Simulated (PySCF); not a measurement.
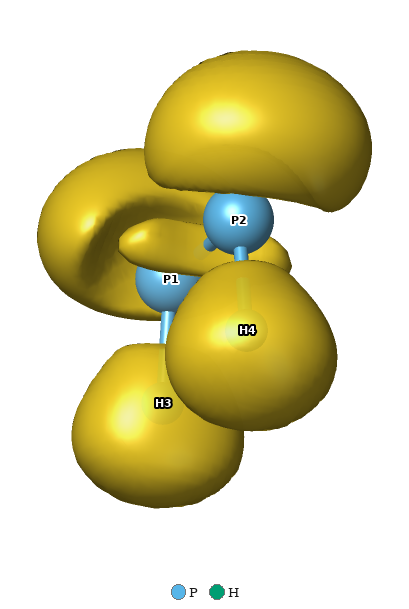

H$_{2}$P$_{2}$ (phosphanylidenephosphane). Isosurface of the electron localisation function at 0.85 (yellow), seen at an oblique angle. Core shells and regions of very low density are left out.

Geometry: PBE0-D3(BJ)/def2-SVP.

Method: DFT single point, gas phase, functional wB97X in PySCF.

Input

```
{"job": {"kind": "sp", "xc": "wB97X", "basis": "def2-TZVP", "d3": "d3bj", "grid": 2}, "charge": 0, "multiplicity": 1}
P     -1.018523     0.700171     0.017039
P      1.016640     0.718072     0.004799
H     -1.244996    -0.715029    -0.026353
H      1.267291    -0.692982    -0.041319
```

Command:

```sh
OMP_NUM_THREADS=1 python redox_run.py task.json out
```

Identify the bonds, lone pairs and shells in this picture.

Answer. The ELF exceeds this value in one region between bonded P–P atoms (shared pairs), two regions around hydrogen nuclei and two lobes on P, pointing away from the bonds (lone pairs).

Values along some short contacts:
P–P (2.04 Å): the ELF peaks at about 0.90 between the atoms, as expected for a covalent bond. P–H (1.43 Å): the ELF climbs to about 1 towards the hydrogen, as it does in any bond to H.

The PySCF run behind this (4 atoms in its input) took 1.5 s of wall time on one thread of Arm Neoverse V1, with a peak memory of 0.34 GiB. The host was shared, so the time is rough.
